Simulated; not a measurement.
# LiF: phonon dispersion

LiF in the cubic space group F4̄3m, a = 4.310 Å. Frequencies computed with PBEsol by linear response on a 4 × 4 × 4 mesh of wavevectors (a plane-wave cutoff of 420 eV and 8 × 8 × 8 k-points), at the computed lattice constants.

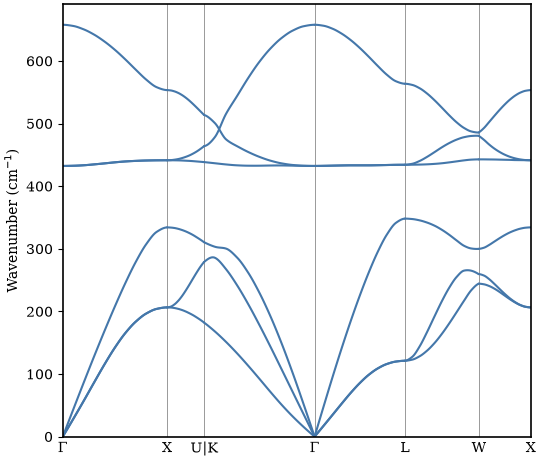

The primitive cell holds two atoms, which makes six branches: three acoustic ones and three optical ones. Between 348 and 432 cm⁻¹ there are no modes; this gap parts the acoustic from the optical branches on these lines. The slopes of the acoustic branches next to Γ give speeds of sound towards X of 3.6 km/s for the two transverse waves and 5.6 km/s for the longitudinal one. Along Γ–X, for example, the two lowest branches coincide: they are the transverse acoustic pair, which reaches 206 cm⁻¹ at X. The zero-point energy comes to 64 meV per atom. Close to Γ the long-range electric field of the longitudinal optical vibrations matters: towards X the highest mode starts at 658 cm⁻¹, while without that field no zone-centre mode would lie above 432 cm⁻¹.

The structure was drawn up for calculations; no measured crystal of this kind stands behind it.

Run time: 21 s on 4 threads of Arm Neoverse V1, shared host (DFPT phonons, PBEsol, LiF, 2 atoms, k-mesh 8×8×8, cutoff 420 eV, q-mesh 4×4×4).
